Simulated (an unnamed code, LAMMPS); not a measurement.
# Liquid mixture of hexane and H2O at 300 K (232 atoms): cost and accuracy of settings, part 3 of 4

Aim: see how far forces, energy, pressure and gap of liquid mixture of hexane and H2O at 300 K (232 atoms) move when the settings change, and what each change costs. A setting counts as converged where the r.m.s. difference of forces stays under 1 % of the r.m.s. force.

unnamed code; Kohn-Sham DFT, PBE+D4, PAW (set soft_2), plane waves.

The cell: 66 C, 162 H and 4 O. The network of contacts between molecules at the start is that of the classical potential that made the cell. The density was typed from a rule of thumb and may lie off the real one at this temperature. Only the Γ point is sampled in the main run, in a cell whose shortest periodic width is 14 Å.

So far. Step 6 (Functional LDA (no dispersion)): Forces differ from the reference by 198 meV/Å r.m.s., 22 % of their size; the pressure by -0.85 GPa and the gap by -0.22 eV. Step 7 (K-mesh 2×2×2): Forces differ from the reference by 0.42 meV/Å r.m.s., 0.047 % of their size, well within a tolerance of 1 %. It took 2.4 min and 9 cycles; the reference's time can't be set against it, since the two runs asked for unlike analyses.

## (8) Cutoff 300 eV

A lower cutoff means fewer plane waves; the question is what that does to the forces. It goes from 420 to 300 eV.

Input file input.yaml:

```yaml
crystal:
  lattice:
    - [13.5822, 0.0, 0.0]
    - [0.0, 13.5822, 0.0]
    - [0.0, 0.0, 13.5822]
  atoms:
    [... the 232 atom lines of step 3 ...]
kpoints:
  mp_grid: { grid: [1, 1, 1] }
hamiltonian:
  xc: pbe
  dispersion: d4
scf:
  occupations: { method: fixed }
output:
  forces: true
  stress: true
  populations: true
  dos:
    method: { smearing: { sigma: 0.1 } }
    de: 0.1
    projected: { site_lists: { C: [C], H: [H], O: [O] } }
  eigenvalues: true
basis:
  ecutwfc: "300 eV"
```

Launch:

```console
$ dft run input.yaml --threads 8 --pin off --max-ram 15872MiB --backend cpu --events-out ev --progress --plain --runs-dir out
```

Numbers of over 12 decimals in the logs are rounded to 6 here.

Log:

```text
Warning: basis.ecutwfc = 300 eV is below the records' recommended 420 eV, and the density's cutoff is lower with it unless basis.ecutrho_ratio is high enough to keep the records' density cutoff: compare with a run at a higher cutoff
[...]
Crystal: 232 atoms, lattice volume = 2505.592 Å³
Basis set: ecut = 300 eV, 29423 PW (Γ), exchange–correlation on 160×160×160 points (8 copies of the dense FFT grid, shifted against one another)
Bands: 457, of which v1, the nominal top of the filled ones, is band 225 counted from 1 (224 counted from 0)
Symmetry: 1 space group operations
[...]
k-points: 1
[...]
SCF iter   1: F=—  HF=-21429.736987 eV  |F-HF|=—  |Δ(HF+E_count)|=         —  Δρ=7.27e-3  dr2=5.80e-1  ethr=1.77e-3  ⟨swp⟩=4.0  Hψ=1590  notcnv=0  defer=229
[...]
SCF iter   9: F=-21429.943574 eV  HF=-21429.943574 eV  |F-HF|=1.49e-8  |Δ(HF+E_count)|=   2.89e-7  Δρ=1.36e-6  dr2=5.20e-8  ethr=2.22e-11  ⟨swp⟩=18.0  Hψ=3649  notcnv=0
SCF 1 converged in 9 iterations: F = -21429.943574 eV  dr2 = 5.20e-8
[...]
SCF converged after 9 iterations
Free energy (F): -21429.943574 eV
[...]
Internal energy: -21429.943574 eV  (E = F + TS)
E sigma→0 (E₀):  -21429.943574 eV
Fermi energy:    -2.978991 eV
[...]
--- Forces (eV/Å), atoms counted from 1 ---
  atom   1  C      1.10239443     0.36161086     0.49861775
  atom   2  C     -1.30837887    -0.74157936     0.11034116
  atom   3  C      0.93972111     2.79214304    -2.04213323
  atom   4  C      1.37488951    -2.56874787    -0.54063197
  atom   5  C      1.45888185    -0.27555378     0.58236593
  atom   6  C     -0.33624195    -0.84559819     0.29875384
  atom   7  H     -0.56997261    -0.68096173    -0.18813858
  atom   8  H      0.33638193    -0.12477002    -0.28659739
  atom   9  H      0.33208511     0.22347481     0.00754801
  atom  10  H      0.07283021     0.42548107     0.63918615
  atom  11  H     -0.10873992    -0.07714770    -0.66797040
  atom  12  H     -0.14654847    -0.87252387     1.97749886
  atom  13  H      0.02576123    -0.13099258    -0.02408576
  atom  14  H     -0.28188779     0.23407209    -0.06766595
[...]
atom 231  H      0.46985774     0.63261711    -1.24968354
  atom 232  H     -0.74029872    -0.52395686     0.22975460
  max |Σ_I F_I| component: 5.07e-5 eV/Å
--- Stress (GPa, compression-positive) ---
        2.608983      -0.536067      -0.373596
       -0.536067       1.892481      -0.277913
       -0.373596      -0.277913       3.067277
  P = ⅓ Tr σ = 2.5229 GPa (25.229 kbar)
--- Band table (eV) ---
[...]
--- Löwdin populations: 232 sites ---
  site symbol       q [e]
     0      C      4.4374
     1      C      4.2692
     2      C      4.2766
[...]
231      H      0.5975
  spilling = 0.012793 (of n_electrons = 450.000000)
```

Run time: 12 s. Hardware: 8 threads of Intel Xeon Platinum 8488C (Sapphire Rapids), shared host; peak memory 2.3 GiB.

The program notes that the cutoff lies under the one recommended for these potentials.

Forces differ from the reference by 59 meV/Å r.m.s., 6.7 % of their size, far over a tolerance of 1 %; the energy by +68 meV/atom, the pressure by +0.47 GPa and the gap by -0.0057 eV. The setting is coarser than the default on purpose.

## (9) Support functions low

The cell is solved in localised support functions.

This step: Kohn-Sham DFT, PBE+D4, PAW (set soft_2), localised support functions (low) (unnamed code).

Edit input.yaml of step 8 so:

```diff
@@ -14,2 +14,4 @@
   occupations: { method: fixed }
+  eigensolver: { kind: { support_functions: { accuracy: low } } }
+  max_iter: 150
 output:
@@ -23,3 +25 @@
   eigenvalues: true
-basis:
-  ecutwfc: "300 eV"
```

Log:

```text
Warning: scf.eigensolver.kind.support_functions: disabling space-group detection — the functions' gradient is summed over unrotated k-points, so no spatial operation reduces the k-mesh or symmetrises the density; time reversal is kept, so that k and −k are solved as one point where they differ and the mesh holds both, and exact exchange and, on two spinor components, a DFT+U term hold to it where the run has them: [...]
settings of this run that can trade accuracy for cost: scf.eigensolver.kind.support_functions; scf.eigensolver.kind.support_functions.accuracy: low [...]
[...]
Crystal: 232 atoms, lattice volume = 2505.592 Å³
Basis set: ecut = 420 eV, 49029 PW (Γ), exchange–correlation on 240×240×240 points (8 copies of the dense FFT grid, shifted against one another)
Bands: 270, of which v1, the nominal top of the filled ones, is band 225 counted from 1 (224 counted from 0)
Symmetry: 1 space group operations
k-points: 1
[...]
SCF iter   1: F=—  HF=-21535.324401 eV  |F-HF|=—  |Δ(HF+E_count)|=         —  Δρ=1.08e-1  dr2=3.53e2  ethr=1.00e-1
[...]
SCF iter   9: F=—  HF=-21446.604706 eV  |F-HF|=—  |Δ(HF+E_count)|=   4.04e-3  Δρ=8.00e-5  dr2=2.65e-4  ethr=2.80e-7  κ⁻¹=1.1e-5(r=7)
SCF iter  10: F=-21446.607107 eV  HF=-21446.607126 eV  |F-HF|=1.89e-5  |Δ(HF+E_count)|=   2.42e-3  Δρ=3.26e-5  dr2=4.19e-5  ethr=5.89e-8
SCF 1 converged in 10 iterations: F = -21446.624827 eV  dr2 = 4.19e-5
[...]
output.dos: on the support functions the solved levels are converged up to 7.338 eV from the Fermi level, so that the curves end at 6.717 eV, below the run's highest bands: a larger scf.n_extra_bands or scf.max_iter (beside forces or a stress its default or more) can extend them
SCF converged after 10 iterations
Stability not checked: this state was not tested for a lower state beside it, because the mixer in use, unlike msr1, does not test its closes by its own steps (another_mixer; see scf.mixing.algorithm and scf.lower_state_search)
Free energy (F): -21446.624827 eV
[...]
Internal energy: -21446.624827 eV  (E = F + TS)
E sigma→0 (E₀):  -21446.624827 eV
Fermi energy:    -2.976306 eV
[...]
Σ components = -21446.624827   (vs F -21446.624827, Δ=0.00e0)
--- Forces (eV/Å), atoms counted from 1 ---
  atom   1  C      1.14326836     0.33535782     0.51363203
  atom   2  C     -1.20150847    -0.66298225     0.06077417
  atom   3  C      0.91855496     2.66984842    -2.01679312
  atom   4  C      1.33786622    -2.46322522    -0.55288888
[...]
atom 232  H     -0.73913044    -0.52068439     0.22726933
  max |Σ_I F_I| component: 6.19e-3 eV/Å
--- Stress (GPa, compression-positive) ---
        2.082599      -0.552875      -0.400518
       -0.552874       1.348820      -0.263985
       -0.400518      -0.263985       2.622982
  P = ⅓ Tr σ = 2.0181 GPa (20.181 kbar)
--- Band table (eV) ---
[...]
--- Löwdin populations: 232 sites ---
  site symbol       q [e]
     0      C      4.4350
     1      C      4.2681
     2      C      4.2753
[...]
231      H      0.6026
  spilling = 0.012817 (of n_electrons = 450.000000)
[...]
```

Wall time 94 s (8 threads); peak memory 6.2 GiB.

The program notes that the band table was not solved further than the SCF left it and it switched symmetry off.

Keys that differ from the reference: support_functions.accuracy = "low" and scf.max_iter = 150.

Forces differ from the reference by 6.5 meV/Å r.m.s., 0.73 % of their size, within a tolerance of 1 %; the energy by -3.5 meV/atom and the pressure by -0.031 GPa. It took 94 s and 10 cycles; the reference's time can't be set against it, since the two runs asked for unlike analyses.

## (10) Support functions high

With localised support functions most steps grow linearly with size, though the diagonalisation grows faster unless the density matrix is cut; this run measures error and cost at this size. Besides, the program derives a nominal cutoff of 631 eV for this run, against the reference's 420.

This step: Kohn-Sham DFT, PBE+D4, PAW (set soft_2), localised support functions (high) (unnamed code).

input.yaml, the sections that differ from step 9:

```yaml
scf:
  occupations: { method: fixed }
  eigensolver: { kind: { support_functions: { accuracy: high } } }
  max_iter: 150
output:
  forces: true
  stress: true
  populations: true
  dos:
    method: { smearing: { sigma: 0.08 } }
    de: 0.1
    projected: { site_lists: { C: [C], H: [H], O: [O] } }
  eigenvalues: true
# crystal, kpoints, hamiltonian: as in step 9
```

Log:

```text
[...]
Warning: basis.ecutwfc = 631 eV, auto-derived: no grid that the accuracy of the support functions lays serves the files at the lower one that their records recommend; a deck with other species or settings can derive another value
[...]
Crystal: 232 atoms, lattice volume = 2505.592 Å³
Basis set: ecut = 631 eV, 90087 PW (Γ), exchange–correlation on 256×256×256 points (8 copies of the dense FFT grid, shifted against one another)
Bands: 270, of which v1, the nominal top of the filled ones, is band 225 counted from 1 (224 counted from 0)
Symmetry: 1 space group operations
k-points: 1
[...]
SCF iter   1: F=—  HF=-21535.024672 eV  |F-HF|=—  |Δ(HF+E_count)|=         —  Δρ=1.08e-1  dr2=3.56e2  ethr=1.00e-1
[...]
SCF iter  16: F=—  HF=-21446.625104 eV  |F-HF|=—  |Δ(HF+E_count)|=   4.49e-4  Δρ=1.35e-6  dr2=6.65e-8  ethr=2.22e-11  κ⁻¹=6.3e-6(r=7)
SCF iter  17: F=-21446.625369 eV  HF=-21446.625369 eV  |F-HF|=1.23e-8  |Δ(HF+E_count)|=   2.65e-4  Δρ=6.68e-7  dr2=2.10e-8  ethr=1.48e-11
SCF 1 converged in 17 iterations: F = -21446.627912 eV  dr2 = 2.10e-8
[...]
SCF converged after 17 iterations
[...]
Free energy (F): -21446.627912 eV
[...]
Internal energy: -21446.627912 eV  (E = F + TS)
E sigma→0 (E₀):  -21446.627912 eV
Fermi energy:    -2.975230 eV
[...]
Σ components = -21446.627912   (vs F -21446.627912, Δ=0.00e0)
--- Forces (eV/Å), atoms counted from 1 ---
  atom   1  C      1.14261744     0.33612174     0.51368780
  atom   2  C     -1.20157534    -0.66379327     0.06153729
  atom   3  C      0.91868024     2.67100096    -2.01689394
  atom   4  C      1.33788679    -2.46349368    -0.55321645
[...]
atom 232  H     -0.73975813    -0.52081519     0.22749286
  max |Σ_I F_I| component: 7.85e-4 eV/Å
--- Stress (GPa, compression-positive) ---
        2.078980      -0.552851      -0.400537
       -0.552850       1.345227      -0.263896
       -0.400536      -0.263897       2.619622
  P = ⅓ Tr σ = 2.0146 GPa (20.146 kbar)
--- Band table (eV) ---
[...]
--- Löwdin populations: 232 sites ---
  site symbol       q [e]
     0      C      4.4352
     1      C      4.2681
     2      C      4.2754
[...]
231      H      0.6026
  spilling = 0.012816 (of n_electrons = 450.000000)
[...]
```

The job ended after 3.9 min (8 threads; peak memory 12 GiB; 30 min of CPU time).

Keys that differ from the reference: support_functions.accuracy = "high" and scf.max_iter = 150.

Forces differ from the reference by 6.5 meV/Å r.m.s., 0.73 % of their size, within a tolerance of 1 %; the energy by -3.5 meV/atom and the pressure by -0.035 GPa. It took 3.9 min and 17 cycles; the reference's time can't be set against it, since the two runs asked for unlike analyses.

## (11) Cutoff 600 eV

The basis is enlarged, to see how much basis error the reference still holds. It goes from 420 to 600 eV.

This step: Kohn-Sham DFT, PBE+D4, PAW (set soft_2), plane waves (unnamed code).

input.yaml, the sections that differ from step 10:

```yaml
scf:
  occupations: { method: fixed }
output:
  forces: true
  stress: true
  populations: true
  dos:
    method: { smearing: { sigma: 0.15 } }
    de: 0.1
    projected: { site_lists: { C: [C], H: [H], O: [O] } }
  eigenvalues: true
basis:
  ecutwfc: "600 eV"
# crystal, kpoints, hamiltonian: as in step 10
```

Log:

```text
[...]
Crystal: 232 atoms, lattice volume = 2505.592 Å³
Basis set: ecut = 600 eV, 83599 PW (Γ), exchange–correlation on 240×240×240 points (8 copies of the dense FFT grid, shifted against one another)
Bands: 457, of which v1, the nominal top of the filled ones, is band 225 counted from 1 (224 counted from 0)
Symmetry: 1 space group operations
[...]
k-points: 1
[...]
SCF iter   1: F=—  HF=-21446.491190 eV  |F-HF|=—  |Δ(HF+E_count)|=         —  Δρ=3.34e-3  dr2=4.58e-1  ethr=1.77e-3  ⟨swp⟩=5.0  Hψ=1594  notcnv=0  defer=230
[...]
SCF iter   8: F=—  HF=-21446.473630 eV  |F-HF|=—  |Δ(HF+E_count)|=   5.39e-7  Δρ=5.40e-6  dr2=6.34e-7  ethr=6.55e-10  ⟨swp⟩=3.0  Hψ=501  notcnv=0  defer=230
SCF iter   9: F=-21446.473630 eV  HF=-21446.473630 eV  |F-HF|=2.43e-8  |Δ(HF+E_count)|=   1.27e-8  Δρ=1.58e-6  dr2=6.20e-8  ethr=2.22e-11  ⟨swp⟩=18.0  Hψ=4028  notcnv=0
SCF 1 converged in 9 iterations: F = -21446.473630 eV  dr2 = 6.20e-8
[...]
SCF converged after 9 iterations
Free energy (F): -21446.473630 eV
[...]
Internal energy: -21446.473630 eV  (E = F + TS)
E sigma→0 (E₀):  -21446.473630 eV
Fermi energy:    -2.975122 eV
[...]
Σ components = -21446.473630   (vs F -21446.473630, Δ=0.00e0)
--- Forces (eV/Å), atoms counted from 1 ---
  atom   1  C      1.14231881     0.33616778     0.51354130
  atom   2  C     -1.20229410    -0.66420265     0.06182039
  atom   3  C      0.91872130     2.67153824    -2.01706108
  atom   4  C      1.33800780    -2.46390637    -0.55310479
[...]
atom 232  H     -0.73465690    -0.52205283     0.22431033
  max |Σ_I F_I| component: 9.71e-5 eV/Å
--- Stress (GPa, compression-positive) ---
        2.086813      -0.553032      -0.400181
       -0.553032       1.353488      -0.263615
       -0.400181      -0.263615       2.627062
  P = ⅓ Tr σ = 2.0225 GPa (20.225 kbar)
--- Band table (eV) ---
[...]
--- Löwdin populations: 232 sites ---
  site symbol       q [e]
     0      C      4.4351
     1      C      4.2681
     2      C      4.2753
[...]
231      H      0.6026
  spilling = 0.012814 (of n_electrons = 450.000000)
```

It took 25 s on 8 threads; peak memory 5.6 GiB; 3.2 min of CPU time.

Forces differ from the reference by 5.7 meV/Å r.m.s., 0.64 % of their size, within a tolerance of 1 %; the energy by -2.8 meV/atom and the pressure by -0.027 GPa.

## (12) Cost against change

Differences are against the plane-wave reference (Kohn-Sham DFT, PBE+D4, PAW (set soft_2), plane waves), whose r.m.s. force component is 0.892 eV/Å. Energies are set beside the reference only for runs with its functional, potentials and electron count. The program adds a Pulay correction for the finite basis to its stress, so pressure follows the cutoff otherwise than in a code without one. Times are for 8 threads of Intel Xeon Platinum 8488C (Sapphire Rapids), shared host. The reference's time includes grids, which some other runs skip.

| run | Δ force, r.m.s. (meV/Å) | share of r.m.s. force (%) | Δ energy (meV/atom) | Δ pressure (GPa) | Δ gap (eV) | cycles | time | host memory (GiB) |
| --- | --- | --- | --- | --- | --- | --- | --- | --- |
| reference | - | - | - | - | - | 9 | 18 s | 3.5 |
| charge +1 (smearing 0.025 eV, spin polarised) | 83.4 | 9.35 | - | - | - | 60 | 95 s | 6.0 |
| functional r2SCAN+D4 (500 eV) | 133 | 14.9 | - | -1.23 | 0.583 | 10 | 40 s | 6.9 |
| functional LDA (no dispersion) | 198 | 22.3 | - | -0.846 | -0.225 | 10 | 15 s | 3.2 |
| k-mesh 2×2×2 | 0.417 | 0.0468 | 0.0195 | -6.0e-4 | -0.0044 | 9 | 2.4 min | 12 |
| cutoff 300 eV | 59.4 | 6.66 | 68.4 | 0.474 | -0.0057 | 9 | 12 s | 2.3 |
| support functions low | 6.53 | 0.732 | -3.47 | -0.0311 | 0.0022 | 10 | 94 s | 6.2 |
| support functions high | 6.51 | 0.730 | -3.48 | -0.0346 | 1.0e-4 | 17 | 3.9 min | 12 |
| cutoff 600 eV | 5.68 | 0.637 | -2.81 | -0.0268 | 2.0e-4 | 9 | 25 s | 5.6 |

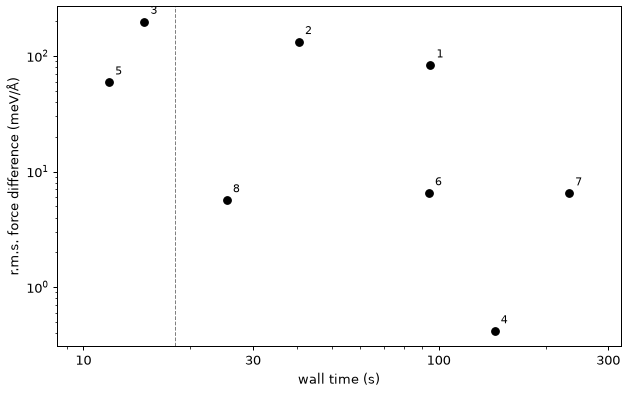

Force difference from the reference against wall time; the dashed line marks the reference's time. Points: 1 charge +1 (smearing 0.025 eV, spin polarised); 2 functional r2SCAN+D4 (500 eV); 3 functional LDA (no dispersion); 4 k-mesh 2×2×2; 5 cutoff 300 eV; 6 support functions low; 7 support functions high; 8 cutoff 600 eV.

## (13) What the reference run shows

The comparisons rest on this run, so its electronic structure is set out here.

Length of the force by element:

| element | coordination | atoms | mean length of the force (eV/Å) | spread | least | most |
| --- | --- | --- | --- | --- | --- | --- |
| C | all | 66 | 1.96 | 0.757 | 0.505 | 3.78 |
| H | all | 162 | 1.06 | 0.682 | 0.0611 | 4.03 |
| O | all | 4 | 0.957 | 0.161 | 0.728 | 1.15 |

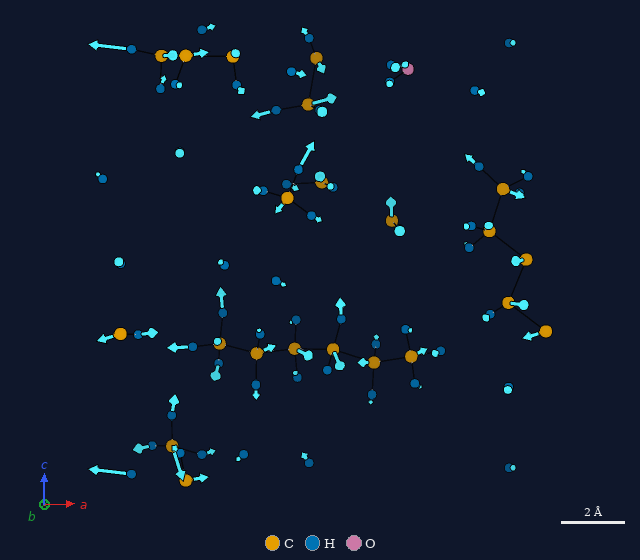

Forces as arrows; the longest in the cell is 4.03 eV/Å. Drawn is a slice 4 Å thick, seen along the normal of the ac plane. Bonds to atoms that aren't drawn are left out.

Löwdin charges by element (they lack the spilled electrons, 0.025 e an atom on average):

```
element  coordination  atoms  mean charge (e)  spread   least    most
      C           all     66           -0.328  0.0949  -0.500  -0.228
      H           all    162            0.187  0.0509   0.127   0.414
      O           all      4           -0.698  0.0233  -0.735  -0.672
```

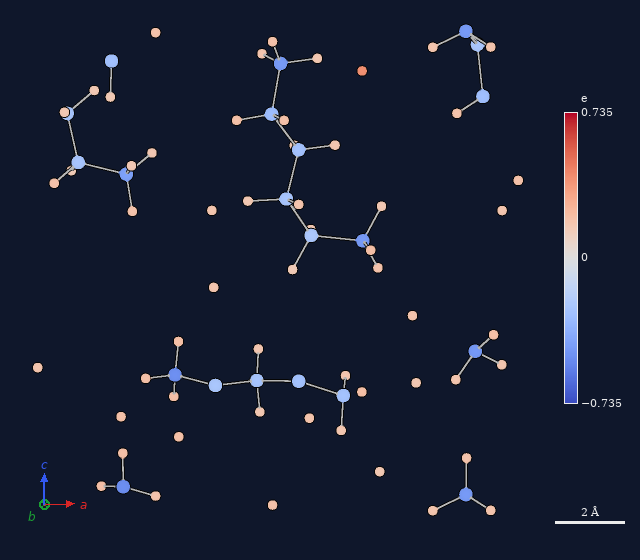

Atoms coloured by Löwdin charge. Drawn is a slice 4 Å thick, seen along the normal of the ac plane. Bonds to atoms that aren't drawn are left out.

Density of states as counts of states in windows of 1 eV (from the Fermi level), total and the larger projections:

```csv
from (eV),to (eV),total,C p,H s,C s,O p
-10,-9,10.7,2.4,3.2,4.9,0.0
-9,-8,13.4,3.1,4.2,5.9,0.0
-8,-7,37.3,11.6,12.8,11.8,0.3
-7,-6,10.7,1.8,3.4,1.5,3.8
-6,-5,15.5,9.4,4.2,0.1,1.4
-5,-4,43.8,31.2,11.2,0.4,0.0
-4,-3,50.1,34.3,12.9,0.4,1.5
-3,-2,51.9,33.1,14.1,0.5,3.4
-2,-1,76.7,46.2,27.1,0.5,2.2
-1,0,63.5,36.4,19.3,0.4,7.0
0,1,2.5,1.9,0.3,0.0,0.4
1,5,0.0,0.0,0.0,0.0,0.0
```

With fixed occupations the program's Fermi level is the highest filled level; weight inside the gap is the broadening of levels at its edges.

Between -19 and -10 eV lie 74 more states.

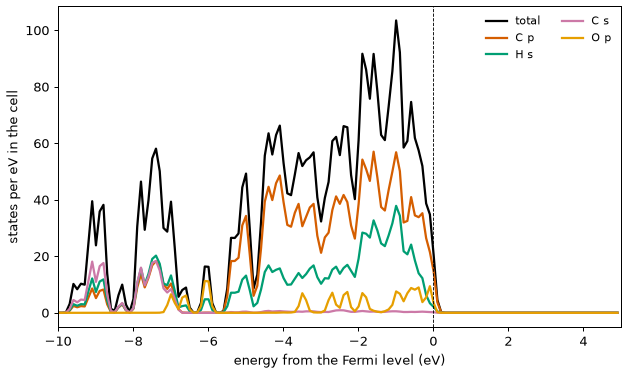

Total and projected density of states, with the broadening of the input.

The levels nearest the highest filled one (over half full), pooled over k-points and spins:

```csv
level less the highest filled one (eV),occupation
-0.274,2
-0.242,2
-0.162,2
-0.101,2
-0.0766,2
0,2
5.20,0
5.74,0
5.76,0
5.84,0
5.93,0
5.98,0
```

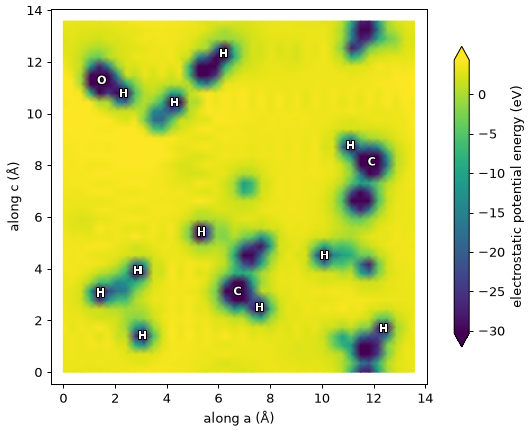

Electrostatic potential energy in the ac plane at fractional y = 0.137, with atoms of H and C and O within 0.2 Å of it. With pseudopotentials it is smooth inside the atoms' cores, unlike the true potential. The map starts off the cell's origin, so that atoms lie inside it.

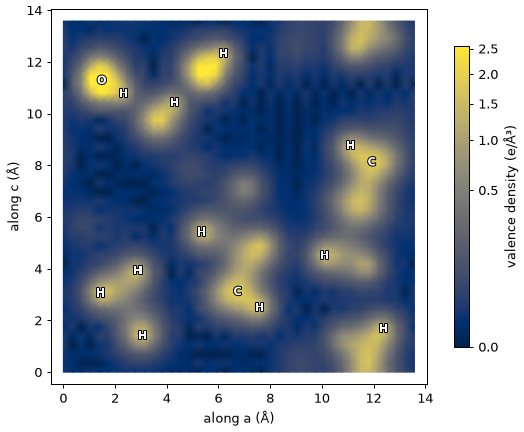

Valence density in the ac plane at fractional y = 0.137, with atoms of H and C and O within 0.2 Å of it. It is the smooth field of the valence electrons, not physical close to the nuclei. The map starts off the cell's origin, so that atoms lie inside it. The colour scale is stretched toward low values.

Mean Löwdin charges: C -0.33, H +0.19, O -0.70 e (they miss 1.3 % of the electrons, so they add up to more than the cell's charge). The largest share in the top eV of filled states is C p (58 % of the projected weight), and in the lowest eV of empty states H s (62 % of the projected weight).

[end of part 3 of 4]

[Logs are printed without paths, hosts, clocks, repeated set-up lines and the standing remarks that a program may print on its own settings, such as how far it seeks lower states.]

[Hosts, paths, dates, database ids (printed as entryN), source tags and the programs' standing remarks are cut or masked in the printed files.]
